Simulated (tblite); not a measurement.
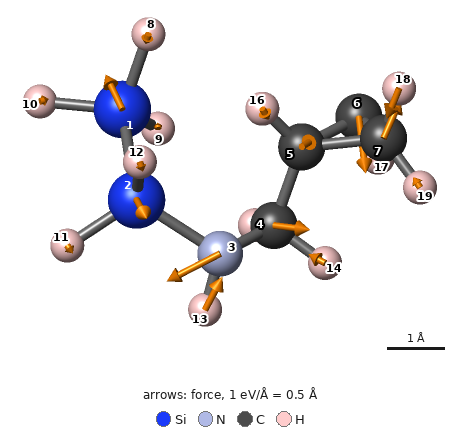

Starting geometry of C$_{4}$H$_{12}$NSi$_{2}$ (multiplicity 2) with the computed forces as orange arrows. Style: ball-and-stick. Shown at a tilt.

Level of theory: GFN2-xTB geometry optimisation, gas phase in tblite 0.8.0. 

What follows when this structure is relaxed?

It isn't relaxed: the largest force vector, on a C atom, is 2.31 eV/Å. The final displacements have little in common with the starting forces (cosine between the two patterns 0.13). The atom that moves furthest after the best rigid fit is an H atom (1.50 Å). Largest moves by element: H 1.50 Å, C 1.02 Å, Si 0.88 Å, N 0.62 Å. Near-neighbour distances that change, for instance: Si–Si 2.221 → 2.304 Å, C–H 1.116 → 1.069 Å, C–C 1.509 → 1.464 Å, H–N 1.052 → 1.010 Å. Bond angles that change, for instance: C–C–H 113.8° → 130.0°, C–C–H 116.1° → 130.6°, N–Si–H 113.8° → 101.5°. Among other motions, torsion angles change about C–C by about 40°. Over 161 geometry steps the energy falls by 82.4 kJ/mol. Cost: 1.1 s on 1 thread of Arm Neoverse V2 (shared host).
